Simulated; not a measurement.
Run report: Cs₃Tl, single-point calculation

Cs₃Tl (4 atoms in the cell), computed with DFT PBE, scalar-relativistic, plane waves, PAW, no spin polarisation.

The structure was made by swapping elements on the sites of another compound; it need not be a known phase. It belongs to a series of runs on one base structure; here: BiF3 (D0_3) type (Fm-3m, No. 225). Figures and captions count atoms from 1; the log counts them from 0 in places.

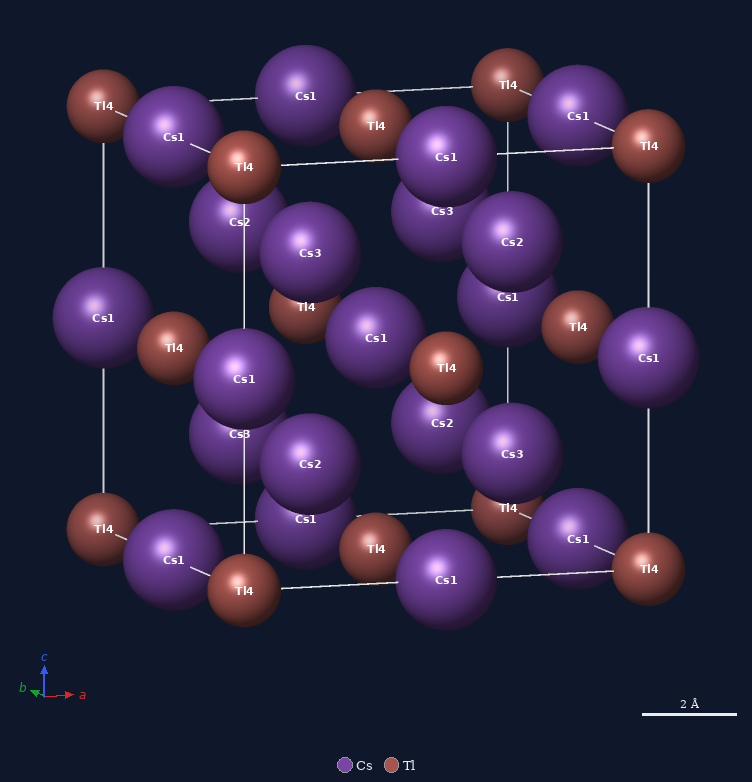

**Figure 1.** The structure (spheres-only view of the cell 4 times as large as that of the calculation, set on its symmetry axes, seen slightly off an axis; atoms are numbered from 1 in the order of the input).

## The input
```yaml
crystal:
  lattice:
    - [0.0, 4.5551137707, 4.5551137707]
    - [4.5551137707, 0.0, 4.5551137707]
    - [4.5551137707, 4.5551137707, 0.0]
  atoms:
    - { symbol: Cs, position: [0.5, 0.5, 0.5] }
    - { symbol: Cs, position: [0.25, 0.25, 0.25] }
    - { symbol: Cs, position: [0.75, 0.75, 0.75] }
    - { symbol: Tl, position: [0.0, 0.0, 0.0] }
basis:
  ecutwfc: 420
kpoints:
  mp_grid: { grid: [4, 4, 4] }
hamiltonian:
  xc: pbe
scf:
  occupations: { method: gaussian, width: 0.1 }
  lower_state_search: "off"
output:
  forces: true
  stress: true
  eigenvalues: true
```

Launched with:
```bash
dft run input.yaml --threads 1 --pin off --max-ram 2560MiB --backend cpu --events-out ev --progress --plain --runs-dir out
```

## What the program printed
```
Engine: dft, aarch64-unknown-linux-gnu
Pseudopotentials: kind: paw
Pseudopotential: Cs, paw, valence charge 9, recommended cutoff 420 eV (normal), Cs.paw
Pseudopotential: Tl, paw, valence charge 13, recommended cutoff 420 eV (normal), Tl.paw
Functional definition: PBE
  parameter kappa = 0.804
  parameter beta = 0.06672455060314922
  exchange = pbe_x(kappa = kappa, mu = beta*pi^2/3)
  correlation = pbe_c(beta = beta)
Crystal: 4 atoms, lattice volume = 189.029 Å³
Basis set: ecut = 420 eV, 3695 PW (Γ), exchange–correlation on 90×90×90 points (8 copies of the dense FFT grid, shifted against one another)
Bands: 24, of which v1, the nominal top of the filled ones, is band 20 counted from 1 (19 counted from 0)
Symmetry: 48 space group operations
Space group: Fm-3m (ITA 225), of the structure as read, at distance tolerance 5.7e-5 Å
k-points: 8 of 64
Non-local potential: Cs, projectors of the file, l = 0: 3, l = 1: 2, l = 2: 2, l = 3: 2
Non-local potential: Tl, projectors of the file, l = 0: 2, l = 1: 2, l = 2: 2, l = 3: 1
PAW form: soft (Blöchl's): semilocal exchange-correlation on the pseudo side does not see the compensation charge
PAW one-centre angular grid: Cs, 194 points (default); XC on 64 Gauss nodes
PAW one-centre angular grid: Tl, 590 points (default); XC on 64 Gauss nodes
Initial density: superposition of atomic densities (neutral atoms: chi_scale 0, normalization atom), corrected by the library's trained network
Initial wavefunctions: pseudopotential atomic-orbital guess
Functional: x = pbe(κ = 0.804, μ = 0.2195149727645171), c = pbe(β = 0.06672455060314922)
SCF iter   1: F=—  HF=-28455.727836 eV  |F-HF|=—  |Δ(HF+E_count)|=         —  Δρ=2.05e-3  dr2=4.03e-2  ethr=1.77e-3  ⟨swp⟩=8.8  Hψ=934  notcnv=0
preconditioner: auto → Resta (q_TF=auto, 2.106 Å⁻¹)  ε∞=3.3  [insulator: Δε(μ)=0.117 eV  Ē_g=10.274 eV  σ=0.100 eV  W_gap=0.57  n_scr=26 (ndim 8)  ℏωp=15.7 eV  f_vac=0.000  D(μ)=5.73/eV (n_scr^D=50)  ε∞_Penn≈3.3]
SCF iter   2: F=—  HF=-28455.717704 eV  |F-HF|=—  |Δ(HF+E_count)|=   1.01e-2  Δρ=9.85e-4  dr2=8.12e-3  ethr=1.01e-4  ⟨swp⟩=1.9  Hψ=301  notcnv=0
SCF iter   3: F=—  HF=-28455.715593 eV  |F-HF|=—  |Δ(HF+E_count)|=   2.11e-3  Δρ=1.88e-4  dr2=9.50e-5  ethr=2.03e-5  ⟨swp⟩=2.0  Hψ=219  notcnv=0
SCF iter   4: F=—  HF=-28455.715691 eV  |F-HF|=—  |Δ(HF+E_count)|=   9.80e-5  Δρ=7.42e-5  dr2=1.20e-5  ethr=2.37e-7  ⟨swp⟩=2.2  Hψ=353  notcnv=0
SCF iter   5: F=—  HF=-28455.715701 eV  |F-HF|=—  |Δ(HF+E_count)|=   1.05e-5  Δρ=1.78e-5  dr2=8.32e-7  ethr=3.00e-8  ⟨swp⟩=2.0  Hψ=342  notcnv=0
SCF iter   6: F=-28455.715701 eV  HF=-28455.715701 eV  |F-HF|=1.09e-8  |Δ(HF+E_count)|=   2.85e-8  Δρ=3.09e-6  dr2=2.99e-8  ethr=2.50e-10  ⟨swp⟩=8.0  Hψ=925  notcnv=0
SCF 1 converged in 6 iterations: F = -28455.715701 eV  dr2 = 2.99e-8
  greatest PAW one-centre occupation: 0.960 electrons in one spin orbital (limit 2), on the Tl atom at site 3 (counted from 0), in its partial waves of l = 2
SCF converged after 6 iterations
Free energy (F): -28455.715701 eV
Harris-Foulkes:  -28455.715701 eV  (|F-HF|=1.09e-8)
Internal energy: -28455.685165 eV  (E = F + TS)
E sigma→0 (E₀):  -28455.700433 eV
Entropy (-TS):   -0.030536 eV (-7.634 meV/atom)
Fermi energy:    7.142160 eV
--- Per-component energies (eV) ---
  E_band       = -165.336286
  E_kinetic    = 763.751346
  E_local      = -1866.272991  (includes V_loc(G=0)·N_el)
  E_nonlocal   = 407.815321
  E_hartree    = 693.958145
  E_xc         = -753.775365
  E_vxc        = -522.080902  (∫ρ·V_xc dr)
  E_paw        = -25365.323505  (= ΣΔE_a)
  E_vpaw       = -336.464910  (= ΣTr[D̂ρ^β])
  E_aug_tail   = 0.000030  (compensation charges beyond the density's cutoff)
  E_ewald      = -2335.838147
  E_smearing   = -0.030536  (= −TS)
  E_closure    = 0.000000  (closes the sum)
  Σ components = -28455.715701   (vs F -28455.715701, Δ=0.00e0)
--- Forces (eV/Å), atoms counted from 1 ---
  atom   1  Cs     0.00000000    -0.00000000     0.00000000
  atom   2  Cs     0.00000000    -0.00000000     0.00000000
  atom   3  Cs    -0.00000000    -0.00000000    -0.00000000
  atom   4  Tl    -0.00000000     0.00000000     0.00000000
  max |Σ_I F_I| component: 1.39e-17 eV/Å
--- Stress (GPa, compression-positive) ---
        2.323802       0.000000       0.000000
        0.000000       2.323802       0.000000
        0.000000      -0.000000       2.323802
  P = ⅓ Tr σ = 2.3238 GPa (23.238 kbar)
--- Band table (eV; the first three rows and the last of 8) ---
  k-point 0: bands = ["-16.6190", "-16.0228", "-15.9959", "-4.1859", "-4.1859", "-4.1859", "-4.1212", "-4.1212", "-3.6436", "-3.6436", "-3.6436", "-3.0488", "-3.0488", "-3.0488", "-2.6119", "-2.6119", "-2.6119", "1.0202", "7.0946", "7.0946", "7.0946", "7.6840", "7.6840", "7.8034"]
  k-point 1: bands = ["-16.6040", "-16.0296", "-16.0063", "-4.1849", "-4.1849", "-4.1660", "-4.1290", "-4.1290", "-3.6890", "-3.6766", "-3.6766", "-3.0068", "-3.0068", "-2.9377", "-2.7525", "-2.6107", "-2.6107", "1.2137", "6.4582", "6.9105", "6.9105", "8.4785", "8.4785", "9.1339"]
  k-point 2: bands = ["-16.5883", "-16.0333", "-16.0204", "-4.1907", "-4.1907", "-4.1333", "-4.1304", "-4.1304", "-3.7327", "-3.7021", "-3.7021", "-2.9781", "-2.9781", "-2.9714", "-2.7443", "-2.6031", "-2.6031", "1.3618", "6.4100", "6.9100", "6.9100", "8.8915", "9.1533", "9.1533"]
  k-point 7: bands = ["-16.5781", "-16.0326", "-16.0326", "-4.1515", "-4.1494", "-4.1446", "-4.1446", "-4.1268", "-3.9099", "-3.7066", "-3.7066", "-3.1807", "-2.7359", "-2.7298", "-2.7031", "-2.6904", "-2.6904", "1.3822", "6.7956", "6.7956", "7.3690", "8.3294", "8.8983", "8.8983"]
```

## Results in brief

| quantity | value |
| --- | --- |
| outcome | converged |
| space group (tolerance 0.01 Å) | Fm-3m (225) |
| electrons treated | 40 |
| free energy | −28455.7157 eV |
| Fermi energy | 7.142 eV |
| gap on the k-point mesh | none (metallic) |
| pressure | 2.32 GPa |
| largest force (length of the vector) | under 0.001 eV/Å |
| hardware | 1 thread of Arm Neoverse V1, 24 GiB of memory available, shared host |
| wall time | 2.6 s |
| peak memory | 0.4 GiB |

Spin–orbit coupling is left out, which matters for Tl.
